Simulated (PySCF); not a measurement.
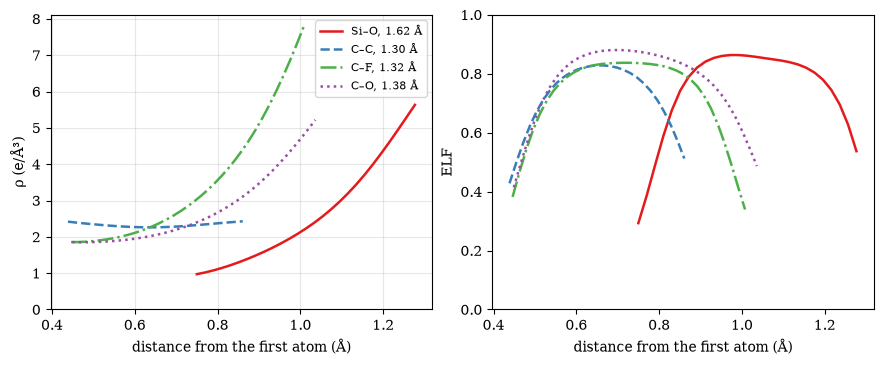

*C6H9FOSi. Electron density and electron localisation function along straight lines between neighbouring atoms. The curves leave out the atomic cores.*

Geometry: GFN2-xTB.

All numbers below come from PBE0/pcSseg-1, SCF density, gas phase, non-relativistic in PySCF.

```json
{"atom": "C", "x (Å)": "-1.5668", "y (Å)": "-1.4357", "z (Å)": "0.7077"}
{"atom": "C", "x (Å)": "-1.2313", "y (Å)": "-0.3645", "z (Å)": "0.0033"}
{"atom": "C", "x (Å)": "-2.2129", "y (Å)": "0.4155", "z (Å)": "-0.8187"}
{"atom": "C", "x (Å)": "0.1699", "y (Å)": "0.1425", "z (Å)": "-0.0248"}
{"atom": "O", "x (Å)": "1.0405", "y (Å)": "-0.6246", "z (Å)": "0.7243"}
{"atom": "Si", "x (Å)": "2.6440", "y (Å)": "-0.5307", "z (Å)": "0.9412"}
{"atom": "C", "x (Å)": "0.4423", "y (Å)": "1.6402", "z (Å)": "-0.1749"}
{"atom": "C", "x (Å)": "0.6827", "y (Å)": "0.8872", "z (Å)": "-1.2059"}
{"atom": "F", "x (Å)": "1.1360", "y (Å)": "0.7977", "z (Å)": "-2.4436"}
{"atom": "H", "x (Å)": "-2.5780", "y (Å)": "-1.8034", "z (Å)": "0.7242"}
{"atom": "H", "x (Å)": "-0.8395", "y (Å)": "-1.9752", "z (Å)": "1.2869"}
{"atom": "H", "x (Å)": "-3.2017", "y (Å)": "-0.0266", "z (Å)": "-0.7430"}
{"atom": "H", "x (Å)": "-1.9114", "y (Å)": "0.4262", "z (Å)": "-1.8656"}
{"atom": "H", "x (Å)": "-2.2587", "y (Å)": "1.4486", "z (Å)": "-0.4764"}
{"atom": "H", "x (Å)": "2.8220", "y (Å)": "-1.6822", "z (Å)": "1.8078"}
{"atom": "H", "x (Å)": "3.3712", "y (Å)": "-0.6385", "z (Å)": "-0.3258"}
{"atom": "H", "x (Å)": "3.0171", "y (Å)": "0.7401", "z (Å)": "1.5704"}
{"atom": "H", "x (Å)": "0.4658", "y (Å)": "2.5898", "z (Å)": "0.3012"}
```

Q: Compare the contacts.

A: Si–O (1.62 Å): the density is about 1.1 e/Å³ at the midpoint; the ELF peaks at about 0.85 between the atoms, as expected for a short, strongly polar bond.
C–C (1.30 Å): ρ is about 2.3 e/Å³ halfway; the ELF peaks at about 0.85 between the atoms; a short, multiple covalent bond.
C–F (1.32 Å): the density is about 2.4 e/Å³ at the midpoint; the ELF peaks at about 0.85 between the atoms: a polar covalent bond.
C–O (1.38 Å): the density is about 2.2 e/Å³ at the midpoint, with its minimum of 1.9 e/Å³ about 0.5 Å from C; the ELF peaks at about 0.90 between the atoms, as expected for a polar covalent bond.

Run time: the PBE0/pcSseg-1 NMR shielding run behind this (18 atoms in its input) took 81 s (wall time) on one thread of Arm Neoverse N1, with a peak memory of 0.82 GiB. The host was shared with other jobs, which can slow a run.
